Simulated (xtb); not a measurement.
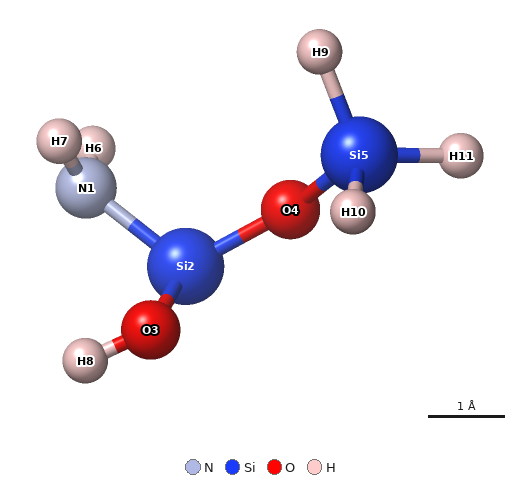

**Figure 1.** The structure (ball-and-stick view, seen at a tilt; atoms are numbered from 1 in the order of the input).

## Ts calculation, with input and output: Si₂NH₆O₂ (part 1 of 2)

System: Si₂NH₆O₂, multiplicity 2.
Method: GFN2-xTB (xtb 6.7.1 later snapshot).

The geometry was optimised with GFN2-xTB.

Input file (geom.xyz):
```
11

N     -0.58726000    -0.22769000     2.09397000
Si    -0.59998000    -0.96615000     0.52827000
O      0.79147000    -1.80940000     0.36073000
O     -0.64359000     0.05299000    -0.73623000
Si     0.14617000     0.98742000    -1.79893000
H     -1.41916000     0.25550000     2.39196000
H      0.22350000     0.34384000     2.30893000
H      1.08461000    -2.37044000     1.07332000
H      0.50287000     2.22681000    -1.10150000
H      1.34538000     0.30148000    -2.27170000
H     -0.84402000     1.20565000    -2.84882000
```

File b.xyz:
```
11

N     -0.233812     0.275199    -0.482459
Si    -0.671173    -0.955642     0.663012
O      0.670063    -1.693183     1.192836
O     -1.661890    -1.982757    -0.121419
Si    -2.218241    -2.699925    -1.457283
H     -0.971654     0.661696    -1.049744
H      0.382453     1.009660    -0.173061
H      1.230815    -2.169153     0.573771
H     -2.732366    -1.661242    -2.352682
H     -1.119979    -3.424773    -2.100815
H     -3.264728    -3.588860    -0.965516
```

File xcontrol:
```
$path
   nrun=1
   npoint=25
   anopt=3
   kpush=0.003
   kpull=-0.015
   ppull=0.05
   alp=1.2
$end
```

Run as:
```bash
xtb geom.xyz --input xcontrol --gfn 2 --path b.xyz --chrg 0 --uhf 1 | tee geom.out
```

Output:
```
* xtb version 6.7.1
   ID    Z sym.   atoms
    1    7 N      1
    2   14 Si     2, 5
    3    8 O      3, 4
    4    1 H      6-11

           -------------------------------------------------
          |                Calculation Setup                |
           -------------------------------------------------

          program call               : xtb geom.xyz --input xcontrol --gfn 2 --path b.xyz --chrg 0 --uhf 1
          coordinate file            : geom.xyz
          omp threads                :                     1

           -------------------------------------------------
          |                 G F N 2 - x T B                 |
           -------------------------------------------------

      * Hamiltonian:
        H0-scaling (s, p, d)           1.850000    2.230000    2.230000
        zeta-weighting                 0.500000
      * Dispersion:
        s8                             2.700000
        a1                             0.520000
        a2                             5.000000
        s9                             5.000000
      * Repulsion:
        kExp                           1.500000    1.000000
        rExp                           1.000000
      * Coulomb:
        alpha                          2.000000
        third order                    shell-resolved
        anisotropic                    true
        a3                             3.000000
        a5                             4.000000
        cn-shift                       1.200000
        cn-exp                         4.000000
        max-rad                        5.000000

          ...................................................
          :                      SETUP                      :
          :.................................................:
          :  # basis functions                  38          :
          :  # atomic orbitals                  36          :
          :  # shells                           18          :
          :  # electrons                        31          :
          :  max. iterations                   250          :
          :  Hamiltonian                  GFN2-xTB          :
          :  restarted?                      false          :
          :  GBSA solvation                  false          :
          :  PC potential                    false          :
          :  electronic temp.          300.0000000     K    :
          :  accuracy                    1.0000000          :
          :  -> integral cutoff          0.2500000E+02      :
          :  -> integral neglect         0.1000000E-07      :
          :  -> SCF convergence          0.1000000E-05 Eh   :
          :  -> wf. convergence          0.1000000E-03 e    :
          :  Broyden damping             0.4000000          :
          :  net charge                          0          :
          :  unpaired electrons                  1          :
          ...................................................

 iter      E             dE          RMSdq      gap      omega  full diag
   1    -17.7372088 -0.177372E+02  0.738E+00    2.88       0.0  T
   2    -17.7998931 -0.626843E-01  0.388E+00    2.02       1.0  T
   3    -17.8020921 -0.219900E-02  0.207E+00    3.46       1.0  T
   4    -17.8099370 -0.784496E-02  0.834E-01    3.17       1.0  T
   5    -17.8097548  0.182241E-03  0.496E-01    3.32       1.0  T
   6    -17.8101348 -0.379970E-03  0.120E-01    3.19       1.0  T
   7    -17.8101462 -0.114673E-04  0.602E-02    3.18       1.0  T
   8    -17.8101515 -0.526309E-05  0.203E-02    3.18       1.5  T
   9    -17.8101518 -0.250023E-06  0.109E-02    3.17       2.8  T
  10    -17.8101519 -0.132303E-06  0.258E-03    3.17      11.7  T
  11    -17.8101519 -0.297911E-08  0.134E-03    3.17      22.4  T
  12    -17.8101519 -0.367919E-08  0.544E-04    3.17      55.4  T
  13    -17.8101519 -0.124082E-08  0.104E-04    3.17     289.7  T

   *** convergence criteria satisfied after 13 iterations ***

         #    Occupation            Energy/Eh            Energy/eV
      -------------------------------------------------------------
         1        2.0000           -0.7660705             -20.8458
       ...           ...                  ...                  ...
        10        2.0000           -0.4697496             -12.7825
        11        2.0000           -0.4651203             -12.6566
        12        2.0000           -0.4550923             -12.3837
        13        2.0000           -0.4099643             -11.1557
        14        2.0000           -0.4073656             -11.0850
        15        2.0000           -0.3894613             -10.5978
        16        1.0000           -0.2862887              -7.7903 (HOMO)
        17                         -0.1696902              -4.6175 (LUMO)
        18                         -0.1552825              -4.2255
        19                         -0.1502579              -4.0887
        20                         -0.1041480              -2.8340
        21                         -0.0878838              -2.3914
       ...                                ...                  ...
        36                          0.9095568              24.7503
      -------------------------------------------------------------
                  HL-Gap            0.1165985 Eh            3.1728 eV
             Fermi-level           -0.2829322 Eh           -7.6990 eV

 SCC (total)                   0 d,  0 h,  0 min,  0.006 sec
 SCC setup                      ...        0 min,  0.000 sec (  1.045%)
 Dispersion                     ...        0 min,  0.000 sec (  0.718%)
 classical contributions        ...        0 min,  0.000 sec (  0.115%)
 integral evaluation            ...        0 min,  0.001 sec ( 12.838%)
 iterations                     ...        0 min,  0.003 sec ( 60.411%)
 molecular gradient             ...        0 min,  0.001 sec ( 23.221%)
 printout                       ...        0 min,  0.000 sec (  1.464%)

         :::::::::::::::::::::::::::::::::::::::::::::::::::::
         ::                     SUMMARY                     ::
         :::::::::::::::::::::::::::::::::::::::::::::::::::::
         :: total energy             -17.671901601615 Eh    ::
         :: gradient norm              0.000583950953 Eh/a0 ::
         :: HOMO-LUMO gap              3.172807954969 eV    ::
         ::.................................................::
         :: SCC energy               -17.810140607797 Eh    ::
         :: -> isotropic ES            0.080372878634 Eh    ::
         :: -> anisotropic ES         -0.001452664923 Eh    ::
         :: -> anisotropic XC          0.002109139651 Eh    ::
         :: -> dispersion             -0.007309496154 Eh    ::
         :: repulsion energy           0.138239006182 Eh    ::
         :: add. restraining           0.000000000000 Eh    ::
         :: total charge              -0.000000000000 e     ::
         :::::::::::::::::::::::::::::::::::::::::::::::::::::

           -------------------------------------------------
          |                Property Printout                |
           -------------------------------------------------

    * Orbital Energies and Occupations

         #    Occupation            Energy/Eh            Energy/eV
      -------------------------------------------------------------
         1        2.0000           -0.7660705             -20.8458
       ...           ...                  ...                  ...
         4        2.0000           -0.5969856             -16.2448
         5        2.0000           -0.5744339             -15.6311
         6        2.0000           -0.5336677             -14.5218
         7        2.0000           -0.5102009             -13.8833
         8        2.0000           -0.4924263             -13.3996
         9        2.0000           -0.4813609             -13.0985
        10        2.0000           -0.4697496             -12.7825
        11        2.0000           -0.4651203             -12.6566
        12        2.0000           -0.4550923             -12.3837
        13        2.0000           -0.4099643             -11.1557
        14        2.0000           -0.4073656             -11.0850
        15        2.0000           -0.3894613             -10.5978
        16        1.0000           -0.2862887              -7.7903 (HOMO)
        17                         -0.1696902              -4.6175 (LUMO)
        18                         -0.1552825              -4.2255
        19                         -0.1502579              -4.0887
        20                         -0.1041480              -2.8340
        21                         -0.0878838              -2.3914
        22                         -0.0556231              -1.5136
        23                         -0.0175803              -0.4784
        24                          0.0030867               0.0840
        25                          0.0974233               2.6510
        26                          0.1073846               2.9221
        27                          0.1219265               3.3178
       ...                                ...                  ...
        36                          0.9095568              24.7503
      -------------------------------------------------------------
                  HL-Gap            0.1165985 Eh            3.1728 eV
             Fermi-level           -0.2829322 Eh           -7.6990 eV

     #   Z          covCN         q      C6AA      α(0)
     1   7          2.540    -0.412    30.753     8.236
     2  14          2.450     0.521   174.972    28.910
     3   8          1.575    -0.471    22.330     6.376
     4   8          1.540    -0.444    21.811     6.300
     5  14          3.611     0.517    97.518    18.958
     6   1          0.861     0.151     1.396     1.850
     7   1          0.861     0.153     1.382     1.842
     8   1          0.810     0.300     0.721     1.334
     9   1          0.918    -0.110     5.931     3.809
    10   1          0.919    -0.101     5.589     3.698
    11   1          0.919    -0.102     5.651     3.718

 Mol. C6AA /au·bohr⁶  :       2271.347473
 Mol. C8AA /au·bohr⁸  :      87208.980591
 Mol. α(0) /au        :         85.030293

Wiberg/Mayer (AO) data.
largest (>0.10) Wiberg bond orders for each atom

 ---------------------------------------------------------------------------
     #   Z sym  total        # sym  WBO       # sym  WBO       # sym  WBO
 ---------------------------------------------------------------------------
     1   7      3.143 --     2      1.097     6      0.970     7      0.952
     2  14      3.415 --     3      1.173     1      1.097     4      1.056
     3   8      2.173 --     2      1.173     8      0.895
     4   8      2.334 --     5      1.104     2      1.056
     5  14      3.841 --     4      1.104    10      0.893    11      0.891
                             9      0.888
     6   1      0.977 --     1      0.970
     7   1      0.976 --     1      0.952
     8   1      0.910 --     3      0.895
     9   1      0.988 --     5      0.888
    10   1      0.990 --     5      0.893
    11   1      0.989 --     5      0.891
 ---------------------------------------------------------------------------

Topologies differ in total number of bonds
Writing topology from bond orders to xtbtopo.mol

molecular dipole:
                 x           y           z       tot (Debye)
 q only:       -0.078      -0.166       0.596
   full:        0.236       0.158       0.675       1.862
molecular quadrupole (traceless):
                xx          xy          yy          xz          yz          zz
 q only:       -1.361       0.741       1.182      -0.540      -2.789       0.179
  q+dip:       -0.584      -1.614       0.719       1.144       0.270      -0.135
   full:       -1.610      -1.695       1.214       0.682      -1.035       0.397

           -------------------------------------------------
          | TOTAL ENERGY              -17.671901601615 Eh   |
          | GRADIENT NORM               0.000583950953 Eh/α |
          | HOMO-LUMO GAP               3.172807954969 eV   |
           -------------------------------------------------
           -------------------------------------------------
          |                     P A T H                     |
          |            RMSD-Push/Pull Path Finder           |
           -------------------------------------------------
 reading reference structures from b.xyz ...
reactant product RMSD :    1.270
initial k push/pull (in code xNat) :    0.003   -0.015
initial Gaussian width (1/Bohr)    :    1.200
# refinement runs                  :   1
# of 'an'-optimization steps       :   3
# optlevel                         :   0
```

Time and hardware: the xtb run behind this (11 atoms in its input) needed 0.92 s of wall time on one thread of Arm Neoverse V2. The host was shared with other jobs, which can slow a run.
